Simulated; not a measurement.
# Single-point calculation, with input and output: W$_{2}$S$_{3}$

The run: single-point calculation of W$_{2}$S$_{3}$ (5 atoms in the cell). Method and program: DFT PBE, scalar-relativistic, plane waves, PAW, spin-polarised.

The structure was built on a prototype by a generator; it need not be a known phase. It belongs to a series of runs on one base structure; here: A-type sesquioxide type (P-3m1, No. 164). Figures and captions count atoms from 1; the log counts them from 0 in places.

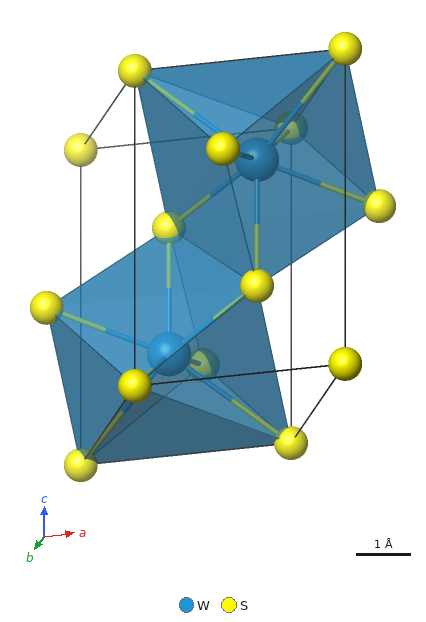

Fig. 1: The input geometry (polyhedral view of the cell of the calculation, seen at an oblique angle; polyhedra are completed across the faces of the cell).

Key numbers

| quantity | value |
| --- | --- |
| outcome | converged |
| space group (tolerance 0.01 Å) | P-3m1 (164) |
| electrons treated | 46 |
| free energy | −23474.0066 eV |
| Fermi energy | 12.457 eV |
| gap on the k-point mesh | none (metallic) |
| net moment of the cell | 1.95 μB |
| integrated absolute moment | 2.10 μB |
| pressure | −12.19 GPa |
| largest force (length of the vector) | 0.506 eV/Å |
| hardware | 1 thread of Arm Neoverse N1, 54 GiB of memory available, shared host |
| wall time | 24 s |
| peak memory | 0.41 GiB |

Remarks

The program warns: spin is on but no starting moments are given. Spin–orbit coupling is left out, which matters for W. The cell is under a tension of 12.2 GPa at this level, so it is not at its equilibrium volume.

Input file
```yaml
crystal:
  lattice:
    - [4.1027200571, 0.0, 0.0]
    - [-2.0513600286, 3.5530597941, 0.0]
    - [0.0, 0.0, 6.3831659772]
  atoms:
    - { symbol: W, position: [0.3333333333, 0.6666666667, 0.245] }
    - { symbol: W, position: [0.6666666667, 0.3333333333, 0.755] }
    - { symbol: S, position: [0.0, 0.0, 0.0] }
    - { symbol: S, position: [0.3333333333, 0.6666666667, 0.645] }
    - { symbol: S, position: [0.6666666667, 0.3333333333, 0.355] }
basis:
  ecutwfc: 420
kpoints:
  mp_grid: { grid: [6, 6, 4] }
hamiltonian:
  xc: pbe
scf:
  occupations: { method: gaussian, width: 0.1 }
  lower_state_search: "off"
output:
  forces: true
  stress: true
  eigenvalues: true
  populations: true
magnetization:
  spin_polarized: true
```

Run as:
```bash
dft run input.yaml --threads 1 --pin off --max-ram 2560MiB --backend cpu --events-out ev --progress --plain --runs-dir out
```

Output
```
band count auto-derived: 32 (N_el = 46.0; filled up to band 23; 28 by the electrons, moments and atoms)
Engine: dft, aarch64-unknown-linux-gnu
Pseudopotentials: kind: paw
Pseudopotential: W, paw, valence charge 14, recommended cutoff 420 eV (normal), W.paw
Pseudopotential: S, paw, valence charge 6, recommended cutoff 420 eV (normal), S.paw
Functional definition: PBE
  parameter kappa = 0.804
  parameter beta = 0.06672455060314922
  exchange = pbe_x(kappa = kappa, mu = beta*pi^2/3)
  correlation = pbe_c(beta = beta)
Crystal: 5 atoms, lattice volume = 93.049 Å³
Basis set: ecut = 420 eV, 1797 PW (Γ), exchange–correlation on 60×60×90 points (8 copies of the dense FFT grid, shifted against one another)
Bands: 32, of which v1, the nominal top of the filled ones, is band 23 counted from 1 (22 counted from 0)
Symmetry: 12 space group operations
Space group: P-3m1 (ITA 164), of the structure as read, at distance tolerance 4.5e-5 Å
k-points: 24 of 144
Non-local potential: W, projectors of the file, l = 0: 3, l = 1: 2, l = 2: 2, l = 3: 1
Non-local potential: S, projectors of the file, l = 0: 2, l = 1: 2, l = 2: 2
PAW form: soft (Blöchl's): semilocal exchange-correlation on the pseudo side does not see the compensation charge
PAW one-centre angular grid: W, 590 points (default); XC on 64 Gauss nodes
PAW one-centre angular grid: S, 110 points (default); XC on 64 Gauss nodes
Initial density: superposition of atomic densities (chi_scale 0.1, normalization cell, long waves kept (reshape's long-wave potential 0.00 eV rms))
Initial wavefunctions: pseudopotential atomic-orbital guess
Functional: x = pbe(κ = 0.804, μ = 0.2195149727645171), c = pbe(β = 0.06672455060314922)
iter 1 solved again at ethr=3.01e-3 eV; its pass at ethr=3.10e-3 eV (dr2=1.38e0 eV) is discarded
SCF iter   1: F=—  HF=-23474.223799 eV  |F-HF|=—  |Δ(HF+E_count)|=         —  Δρ=2.22e-2 (↑2.22e-2 ↓2.22e-2)  dr2=1.39e0  dr2_m=0.00e0  M=0.000 μB ∫|m|=0.000 μB  β_m=0.30  ethr=3.01e-3  ⟨swp⟩=1.0  Hψ=4446  notcnv=0
preconditioner: auto → Kerker (q_TF=auto, 2.426 Å⁻¹)  [metal: Δε(μ)=0.011 eV  Ē_g=8.280 eV  σ=0.100 eV  W_gap=0.06  n_scr=22 (ndim 8)  ℏωp=21.1 eV  f_vac=0.000  D(μ)=5.31/eV (n_scr^D=42)]
spin=Collinear: Kerker preconditioning applied to the charge; magnetization (m = ρ↑ − ρ↓) channel mixes plain (no charge-response kernel on spin).
SCF iter   2: F=—  HF=-23470.531645 eV  |F-HF|=—  |Δ(HF+E_count)|=    3.69e0  Δρ=5.73e-2 (↑5.49e-2 ↓5.73e-2)  dr2=4.53e-1  dr2_m=2.57e0  M=6.001 μB ∫|m|=6.001 μB  ethr=3.01e-3  ⟨swp⟩=1.0  Hψ=768  notcnv=0
Mixer restart at iter 2: flushing history
SCF iter   3: F=—  HF=-23473.692561 eV  |F-HF|=—  |Δ(HF+E_count)|=         —  Δρ=2.34e-2 (↑2.34e-2 ↓2.24e-2)  dr2=5.82e-1  dr2_m=2.79e-1  M=3.543 μB ∫|m|=3.700 μB  β_m=0.30  ethr=9.84e-4  ⟨swp⟩=4.4  Hψ=4045  notcnv=0  defer=41
SCF iter   4: F=—  HF=-23473.765104 eV  |F-HF|=—  |Δ(HF+E_count)|=   7.25e-2  Δρ=1.81e-2 (↑1.81e-2 ↓1.77e-2)  dr2=3.40e-1  dr2_m=1.73e-1  M=3.343 μB ∫|m|=3.531 μB  β_m=0.65  ethr=9.84e-4  ⟨swp⟩=1.3  Hψ=1959  notcnv=0  defer=48
SCF iter   5: F=—  HF=-23473.949479 eV  |F-HF|=—  |Δ(HF+E_count)|=   1.84e-1  Δρ=7.14e-3 (↑7.14e-3 ↓6.36e-3)  dr2=2.29e-2  dr2_m=3.23e-2  M=2.322 μB ∫|m|=2.613 μB  β_m=0.79  ethr=7.39e-4  ⟨swp⟩=2.5  Hψ=2344  notcnv=0  defer=48
SCF iter   6: F=—  HF=-23473.998055 eV  |F-HF|=—  |Δ(HF+E_count)|=   4.86e-2  Δρ=2.37e-3 (↑2.15e-3 ↓2.37e-3)  dr2=2.94e-3  dr2_m=3.39e-3  M=2.073 μB ∫|m|=2.306 μB  β_m=0.90  ethr=4.97e-5  ⟨swp⟩=2.7  Hψ=2708  notcnv=0  defer=55
SCF iter   7: F=—  HF=-23474.005595 eV  |F-HF|=—  |Δ(HF+E_count)|=   7.54e-3  Δρ=7.32e-4 (↑6.13e-4 ↓7.32e-4)  dr2=2.55e-4  dr2_m=3.50e-4  M=2.018 μB ∫|m|=2.193 μB  β_m=0.95  ethr=6.39e-6  ⟨swp⟩=2.0  Hψ=2542  notcnv=0  defer=59
SCF iter   8: F=—  HF=-23474.006553 eV  |F-HF|=—  |Δ(HF+E_count)|=   9.58e-4  Δρ=3.02e-4 (↑3.02e-4 ↓8.88e-5)  dr2=4.15e-5  dr2_m=2.29e-5  M=1.967 μB ∫|m|=2.120 μB  β_m=0.97  ethr=5.54e-7  ⟨swp⟩=2.5  Hψ=2634  notcnv=0  defer=64
SCF iter   9: F=—  HF=-23474.006610 eV  |F-HF|=—  |Δ(HF+E_count)|=   5.64e-5  Δρ=9.26e-5 (↑8.18e-5 ↓9.26e-5)  dr2=4.94e-6  dr2_m=4.62e-6  M=1.960 μB ∫|m|=2.111 μB  β_m=0.99  ethr=9.03e-8  ⟨swp⟩=2.0  Hψ=2519  notcnv=0  defer=92
SCF iter  10: F=—  HF=-23474.006618 eV  |F-HF|=—  |Δ(HF+E_count)|=   8.56e-6  Δρ=3.90e-5 (↑3.90e-5 ↓3.41e-5)  dr2=7.50e-7  dr2_m=1.08e-6  M=1.955 μB ∫|m|=2.105 μB  β_m=0.99  ethr=1.07e-8  ⟨swp⟩=2.8  Hψ=2550  notcnv=0  defer=92
SCF iter  11: F=—  HF=-23474.006621 eV  |F-HF|=—  |Δ(HF+E_count)|=   2.57e-6  Δρ=1.22e-5 (↑1.22e-5 ↓7.98e-6)  dr2=1.08e-7  dr2_m=7.82e-8  M=1.951 μB ∫|m|=2.100 μB  β_m=1.00  ethr=1.63e-9  ⟨swp⟩=2.1  Hψ=2577  notcnv=0  defer=92
iter 12 did not close the SCF: its close was put off for a magnetic moment that had not settled (scf_convergence_deferred on its scf_iter line)
SCF iter  12: F=-23474.006621 eV  HF=-23474.006621 eV  |F-HF|=1.13e-8  |Δ(HF+E_count)|=   1.85e-7  Δρ=3.01e-6 (↑3.01e-6 ↓2.62e-6)  dr2=7.57e-9  dr2_m=5.65e-9  M=1.950 μB ∫|m|=2.099 μB  β_m=1.00  ethr=2.17e-10  ⟨swp⟩=9.5  Hψ=6431  notcnv=0
SCF iter  13: F=-23474.006621 eV  HF=-23474.006621 eV  |F-HF|=1.18e-9  |Δ(HF+E_count)|=   2.15e-8  Δρ=8.22e-7 (↑8.22e-7 ↓7.03e-7)  dr2=2.30e-9  dr2_m=2.80e-10  M=1.949 μB ∫|m|=2.099 μB  ethr=1.65e-11  ⟨swp⟩=2.0  Hψ=4533  notcnv=0
SCF 1 converged in 13 iterations: F = -23474.006621 eV  dr2 = 2.30e-9
  greatest PAW one-centre occupation: 1.000 electrons in one spin orbital (limit 2), on the W atom at site 1 (counted from 0), in its partial waves of l = 0
```

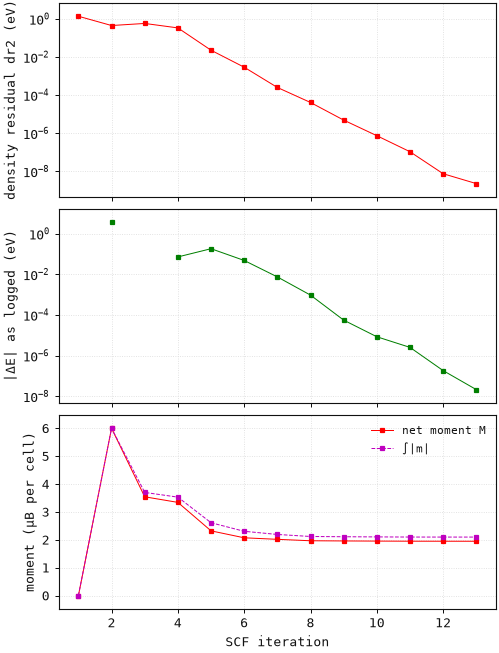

Fig. 2: Convergence of the self-consistent field: density residual dr2, size of the energy change and magnetic moment against the SCF iteration. The residual falls almost steadily, with no more than small rises. The net moment goes from 0.0 to 1.9 μB per cell, with excursions between 0.0 and 6.0 on the way.

```
SCF converged after 13 iterations
Magnetization: 1.9495 μB (23.9747 up, 22.0253 down)
Absolute magnetization: 2.0988 μB (∫|ρ↑−ρ↓|, with the PAW one-centre terms)
Spin contamination: 0.0231 ħ² per cell (⟨S²⟩ above its minimum at these occupations)
Per-site moments (μB) at R_I (Å): [(0.6399148439193416, 1.019115691027893), (0.6399148439193416, 1.019115691027893), (0.05257080830142046, 1.1708373227661786), (-0.02420531629070265, 1.019115691027893), (-0.02420531629070266, 1.019115691027893)]
Free energy (F): -23474.006621 eV
Harris-Foulkes:  -23474.006621 eV  (|F-HF|=1.18e-9)
Internal energy: -23473.979185 eV  (E = F + TS)
E sigma→0 (E₀):  -23473.992903 eV
Entropy (-TS):   -0.027436 eV (-5.487 meV/atom)
Fermi energy:    12.456863 eV
--- Per-component energies (eV) ---
  E_band       = -366.133914
  E_kinetic    = 1213.668079
  E_local      = -2305.198483  (includes V_loc(G=0)·N_el)
  E_nonlocal   = 89.759417
  E_hartree    = 817.438583
  E_xc         = -819.720556
  E_vxc        = -733.030688  (∫ρ·V_xc dr)
  E_paw        = -18926.748053  (= ΣΔE_a)
  E_vpaw       = -266.210332  (= ΣTr[D̂ρ^β])
  E_aug_tail   = -0.000112  (compensation charges beyond the density's cutoff)
  E_ewald      = -3543.178060
  E_smearing   = -0.027436  (= −TS)
  E_closure    = 0.000000  (closes the sum)
  Σ components = -23474.006621   (vs F -23474.006621, Δ=0.00e0)
--- Forces (eV/Å), atoms counted from 1 ---
  atom   1  W      0.00000000     0.00000000     0.06434775
  atom   2  W     -0.00000000    -0.00000000    -0.06434775
  atom   3  S      0.00000000    -0.00000000     0.00000000
  atom   4  S      0.00000000    -0.00000000    -0.50644806
  atom   5  S     -0.00000000     0.00000000     0.50644806
  max |Σ_I F_I| component: 3.47e-18 eV/Å
--- Stress (GPa, compression-positive) ---
      -12.814091      -0.000000       0.000000
       -0.000000     -12.814091      -0.000000
       -0.000000      -0.000000     -10.927733
  P = ⅓ Tr σ = -12.1853 GPa (-121.853 kbar)
--- Band table (eV; the first three rows and the last of 48) ---
  k-point 0 ↑: bands = ["-62.3341", "-62.3333", "-26.7021", "-26.6663", "-26.5975", "-26.5975", "-26.5913", "-26.5913", "-3.2144", "-1.2144", "-0.7994", "6.5386", "6.5386", "6.6830", "6.8369", "6.8369", "7.2609", "9.7596", "9.7596", "10.6166", "10.6166", "10.6413", "11.7533", "12.3121", "12.3121", "13.1019", "14.3896", "14.3896", "14.9657", "16.3685", "16.3685", "16.9014"]
  k-point 1 ↑: bands = ["-62.3340", "-62.3334", "-26.6969", "-26.6715", "-26.5966", "-26.5966", "-26.5922", "-26.5922", "-3.0693", "-1.7508", "-0.3616", "6.0254", "6.2777", "6.2777", "7.1934", "7.1934", "8.0152", "9.6079", "9.6079", "9.9888", "10.9189", "10.9189", "11.8009", "11.8009", "12.2835", "13.5539", "14.9451", "14.9451", "15.6352", "16.3030", "16.3030", "16.4520"]
  k-point 2 ↑: bands = ["-62.3337", "-62.3337", "-26.6859", "-26.6827", "-26.5946", "-26.5946", "-26.5942", "-26.5942", "-2.8305", "-2.1856", "-0.1159", "5.6585", "6.1445", "6.1445", "7.4285", "7.4285", "8.6447", "9.3791", "9.5313", "9.5313", "11.1263", "11.1263", "11.4304", "11.4304", "12.4946", "14.5839", "15.2985", "15.2985", "15.6184", "16.6703", "16.6703", "16.7459"]
  k-point 23 ↓: bands = ["-61.9665", "-61.9665", "-26.1547", "-26.1547", "-26.1335", "-26.1325", "-26.1301", "-26.1301", "-1.5690", "-1.5690", "-0.8798", "5.3552", "5.3552", "5.9625", "8.0395", "8.2711", "8.2711", "8.8694", "8.8694", "8.9873", "11.8281", "12.2386", "12.9073", "12.9073", "13.5870", "13.8066", "13.8066", "14.8909", "14.8909", "15.7218", "17.6181", "17.6181"]
--- Löwdin populations: 5 sites ---
  site symbol       q [e]    m [muB]
     0      W     13.5457     0.9819
     1      W     13.5457     0.9819
     2      S      6.4827     0.0704
     3      S      6.0110    -0.0575
     4      S      6.0110    -0.0575
  spilling = 0.008781 (of n_electrons = 46.000000)
```

File populations.tsv
```
# site	symbol	l	j	q_up	q_dn
# orbitals = lowdin
# n_electrons = 46.000000
# spilling = 0.008781
0	W	0_5S	-	0.993892	0.993875
0	W	0_6S	-	0.352146	0.320358
0	W	1_5P	-	2.996125	2.996104
0	W	2_5D	-	2.921655	1.971588
1	W	0_5S	-	0.993892	0.993875
1	W	0_6S	-	0.352146	0.320358
1	W	1_5P	-	2.996125	2.996104
1	W	2_5D	-	2.921655	1.971588
2	S	0_3S	-	0.906875	0.903183
2	S	1_3P	-	2.369677	2.302932
3	S	0_3S	-	0.847153	0.848338
3	S	1_3P	-	2.129577	2.185899
4	S	0_3S	-	0.847153	0.848338
4	S	1_3P	-	2.129577	2.185899
```

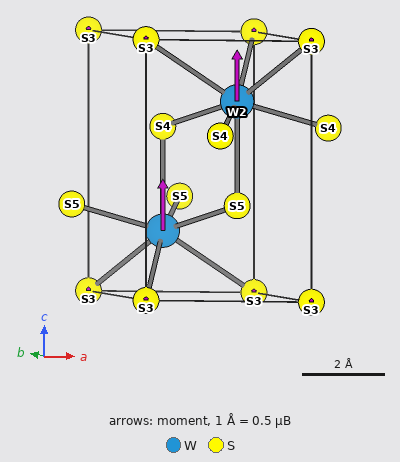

Fig. 3: Magnetic moments of the sites as pink arrows (ball-and-stick view of the cell of the calculation, seen at an oblique angle; bonded neighbours outside the cell are drawn too; atoms are numbered from 1 in the order of the input); small moments hardly show. The run is collinear, so the axis drawn is arbitrary. Site moments: W1, W2 (0.64 μB); S3 (0.05 μB). They are counted near the atoms and needn't add up to the moment of the cell.

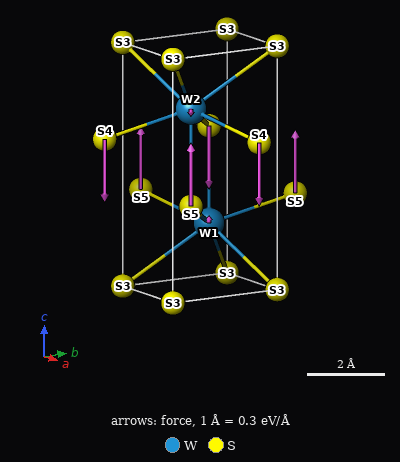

Fig. 4: Forces on the atoms as pink arrows (ball-and-stick view of the cell of the calculation, seen slightly off an axis; bonded neighbours outside the cell are drawn too; atoms are numbered from 1 in the order of the input). The largest act on S4, S5 (0.51 eV/Å). The geometry is not a stationary point of this energy.
